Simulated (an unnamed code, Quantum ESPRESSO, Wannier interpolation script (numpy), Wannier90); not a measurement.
# 2H MoBr2 monolayer in the unnamed code and in Quantum ESPRESSO with Wannier90, part 3 of 3

The same cell of 2H MoBr2 monolayer goes through two programs. Which numbers are robust?

unnamed code, and Quantum ESPRESSO with Wannier90; PBE with U = 1 eV on Mo, plane waves, spinors with spin–orbit coupling; Wannier interpolation.

So far. Step 7 (Interpolation on dense meshes): On the meshes from coarse to fine the spin Hall component z:xy at 100 K reads 0.274, 0.268 and 0.270 (hbar/e) e²/h. The last step changes it by under 1 %, so at the Fermi energy the sum has settled for this model. Step 8 (Self-consistent run, Quantum ESPRESSO): The run ends ferromagnetic, in the typed pattern.

**12. Interpolation on dense meshes**

Level of this step: Wannier interpolation of PBE+U plane-wave DFT on spinors with spin-orbit coupling, PseudoDojo norm-conserving fully relativistic potentials; rigid bands, intrinsic parts; majority spin along the axis (Wannier interpolation script (numpy)).

The same sums are made on Wannier90's model.

A script takes Wannier90's subspace and gauge as they are, with no iterations of its own, and reads the exact spin matrices. Pairs of states closer than 0.02 eV are damped in the spin and orbital sums (the key broadening serves the optics alone). Meshes are rounded to multiples of the Wannier mesh, and the results are averaged over the point group, which imposes its zeros and equalities. The cell holds 16.6 Å along the normal, vacuum included. Logs give S/cm of that cell; tables and results give the sheet's conductance, and components with a current or field along the normal have no meaning. The axis is that of the majority spin, which the programs print as a positive magnetization.

berry.in

```
seed = w
model = wannier90
reduce_mesh = true
fermi_energy = 1.43416
temperature = 100
threads = 4
electrons = 20
moments = 0.000 0.000 1.567  -0.000 -0.000 0.038  0.000 0.000 0.038
meshes = 55 55 1  115 115 1  170 170 1
outer_window = -16.17 20.23
frozen_window = -16.17 3.39
broadening = 0.05
plane = -0.5 -0.5 -0.0  1 0 0  0 1 0
plane_points = 61
node_window = 0.2
node_mesh = 14
```

The run is started by

```bash
python berry.py berry.in
```

What it wrote:

```text
Wannier interpolation of Berry-phase quantities

 bands 94, functions 28, k-points 25 (5 5 1), neighbours 8
 states in the outer window: 83 to 93; frozen: 25 to 27
 subspace: Omega_I = 34.5068 A^2 [...]; least singular value of the projections 2.81e-01; [...]; share on the trial orbitals 0.9677
 total spread 43.6851 A^2
   n      centre (A)                     spread (A^2)
   1    0.0000    0.0000    8.2750     2.8790
   2   -0.0001    0.0001    8.2750     2.7599
   3    0.0000    0.0000    8.2750     1.3698
   4    0.0000    0.0000    8.2750     1.6149
   5    0.0000    0.0023    8.2750     1.3950
   6    0.0000   -0.0024    8.2750     1.5544
[...]
sums are averaged over 12 operations of the point group (6 with time reversal)
 Fermi level of the model for 20 electrons at 100 K: 1.4232 eV (-11 meV from the typed one)
 model ready after 1 s

 anomalous Hall conductivity at the Fermi level (S/cm)
   mesh            T = 0: yz          zx          xy    |  T: yz          zx          xy       seconds   points summed
   55   55    1          0.0         0.0      -149.0  |         0.0         0.0      -142.3       1.0      3025
  115  115    1          0.0         0.0      -142.6  |         0.0         0.0      -141.3       0.9      2500
  170  170    1          0.0         0.0      -143.4  |         0.0         0.0      -141.5       1.7      5250
 mesh 55 55 1: spin Hall z:xy x:yz y:zx      64.1      -4.9      -2.9; orbital     284.5    -171.7     233.7; Nernst   0.000   0.000   0.236
 mesh 115 115 1: spin Hall z:xy x:yz y:zx      63.6      -4.9      -2.9; orbital     283.1    -171.8     232.3; Nernst   0.000   0.000   0.243
 mesh 170 170 1: spin Hall z:xy x:yz y:zx      63.8      -4.9      -2.9; orbital     283.5    -171.8     232.7; Nernst   0.000   0.000   0.242
 largest part removed by the averaging on the shifted mesh 55 55 1 (noise of model and mesh): ahc 0, shc 0, ohc 0

 at the Fermi level, T = 100 K: states below 20.000, density of states 1.585 /eV a cell
 anomalous Nernst conductivity yz zx xy (A/(m K)):     0.000     0.000     0.242
 plasma energies xx yy zz (eV):    1.014    1.014    0.000
 spin moment of the model (muB):    0.000    0.000    1.997
 orbital moment about the atoms (muB):   0.0000   0.0000  -0.1061
 spin Hall conductivity ((hbar/e) S/cm); rows current, columns field
   x         0.0        0.0        0.0
             0.0        0.0       -4.9
             0.0        2.9        0.0
   y         0.0        0.0        4.9
             0.0        0.0        0.0
            -2.9        0.0        0.0
   z         0.0       63.8        0.0
           -63.8        0.0        0.0
             0.0        0.0        0.0
 orbital (atom-centred) Hall conductivity ((hbar/e) S/cm); rows current, columns field
   x         0.0        0.0        0.0
             0.0        0.0     -171.8
             0.0     -232.7        0.0
   y         0.0        0.0      171.8
             0.0        0.0        0.0
           232.7        0.0        0.0
   z         0.0      283.5        0.0
          -283.5        0.0        0.0
             0.0        0.0        0.0
[...]
curvature map on 61 x 61 points: largest |Omega| x y z (A^2)        0.0        0.0       35.8

 touching points of neighbouring bands within 0.2 eV: 0 found (0 s; the search isn't exhaustive)
    k (fractional)              lower band  E-EF (eV)  Chern number

 done after 6 s
```

Wall time 6.7 s (4 threads of Arm Neoverse V2, shared host); peak memory 0.19 GiB; 18 s of CPU time.

The model follows the run's bands within 1.5 eV of the Fermi energy to 18 meV r.m.s. and 91 meV at worst, inside the 50 and 400 meV that were set as limits.

On the meshes from coarse to fine the Hall conductance at 100 K reads -0.608, -0.604 and -0.605 e²/h. The last step changes it by under 1 %, so at the Fermi energy the sum has settled for this model.

On the meshes from coarse to fine the spin Hall component z:xy at 100 K reads 0.274, 0.272 and 0.273 (hbar/e) e²/h. The last step changes it by under 1 %, so at the Fermi energy the sum has settled for this model.

**13. The two chains compared**

Potentials: norm-conserving in the unnamed code, norm-conserving in Quantum ESPRESSO (the same PseudoDojo files). Cutoffs 870 and 925.2 eV, self-consistent meshes 7×7×1 and 9×9×1, smearing 0.05 and 0.05 eV. U acts on each program's own orbitals.

```
                                              quantity  unnamed  Quantum ESPRESSO
                          Hall conductivity, xy (e²/h)   -0.613            -0.605
                        Nernst conductivity, xy (nA/K)    0.337             0.401
                spin Hall conductivity ((hbar/e) e²/h)     0.27             0.273
miss along the path near the Fermi energy, r.m.s. (eV)  0.01587            0.0185
```

The runs together. Table of anomalous Hall conductivity by shift of the Fermi energy, zero at the neutral filling:

```
shift of the Fermi energy (eV)  unnamed (e²/h)  Quantum ESPRESSO (e²/h)
                          -1.4         -0.003                        0
                          -1.2         -0.003                        0
                          -1.0         -0.009                   -0.007
                          -0.8         -0.039                   -0.041
                          -0.6          -1.81                    -1.81
                          -0.4          -1.04                    -0.93
                          -0.2         -0.167                   -0.181
                           0.0         -0.613                   -0.604
                           0.2         -0.606                   -0.594
                           0.4         -0.317                   -0.302
                           0.6         -0.349                   -0.326
                           0.8          -1.38                    -1.07
                           1.0         -0.536                    -0.87
                           1.2          0.515                    0.603
                           1.4         0.0530                   0.0730
```

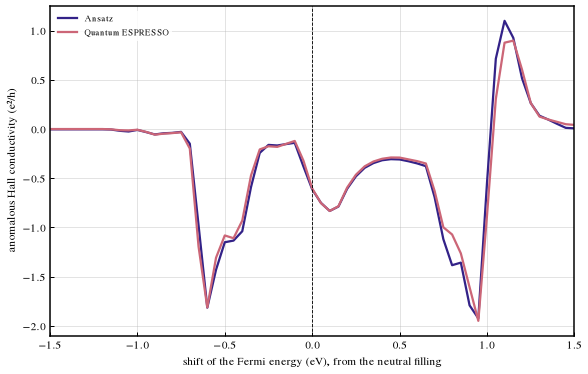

Anomalous Hall conductivity, plotted against shift of the Fermi energy.

**14. Size in conductance quanta**

The log gives -141.5 S/cm for a cell 16.55 Å high. A sheet's conductance is that value times the height: -141.5 S/cm × 16.55×10⁻⁸ cm = -2.342×10⁻⁵ S. One quantum is e²/h = 3.874×10⁻⁵ S, so the sheet carries -0.605 e²/h, whatever the vacuum.

**15. Results**

- Hall conductivity, xy, the unnamed code: -0.613 e²/h
- Hall conductivity, xy, Quantum ESPRESSO: -0.605 e²/h
- spin Hall conductivity, the unnamed code: 0.27 (hbar/e) e²/h
- spin Hall conductivity, Quantum ESPRESSO: 0.273 (hbar/e) e²/h
- direct gap above the lowest 28 bands: open
- Chern numbers of the planes: 0

What this shows: The Hall conductivities, -0.613 and -0.605, differ by 1.3 % of the larger. All planes carry Chern number 0, so the filled bands give no quantised Hall current. But these bands overlap the next ones in energy by 0.32 eV, so the system conducts: the index belongs to the lowest 28 bands, and no quantised response follows. The spin Hall conductivities, 0.27 and 0.273, differ by 1.1 % of the larger. A shift of the Fermi energy by ±0.1 eV moves the largest component of the unnamed-code model between -0.832 and -0.14 e²/h, so doping, disorder or another functional can change it much. Leaving out the off-diagonal position elements (the tight-binding limit) moves the Hall vector by 3.2 %. Over the scan the two curves (xy) lie furthest apart at a shift of 1.05 eV (0.714 against 0.305), which is 21 % of the larger curve's peak. Both models are summed by one script on like meshes, so this tests the states and the Wannier functions, not the sum. The spin operators differ too: projected for the unnamed code, exact for Quantum ESPRESSO. The self-consistent runs give net moments of 2.00 and 2.00 μB a cell. In the results only the spin Hall component with the spin along the moments is given; where spin–orbit splittings are small, it also hangs on the damping of close pairs (0.02 eV here). Only the intrinsic part is computed; wherever there are carriers, scattering adds side-jump and skew parts of either sign. The typed magnetic state was kept; it was not shown to be the lowest, and a real sample may order otherwise.

[Logs and program files are shortened in this print: banners, set-up blocks, solver, clock and traceback lines can be left out without a mark of their own.]

[Logs are printed without paths, hosts, clocks, repeated set-up lines and the standing remarks that a program may print on its own settings, such as how far it seeks lower states.]

[Hosts, paths, dates, database ids (printed as entryN), source tags and the programs' standing remarks are cut or masked in the printed files.]

[Where a cell is said to come from a database of computed structures, the database is the Materials Project.]

[Lattice constants of own cells that a recipe calls measured were typed without a cited source.]

[This study's Quantum ESPRESSO runs used version 7.5.]
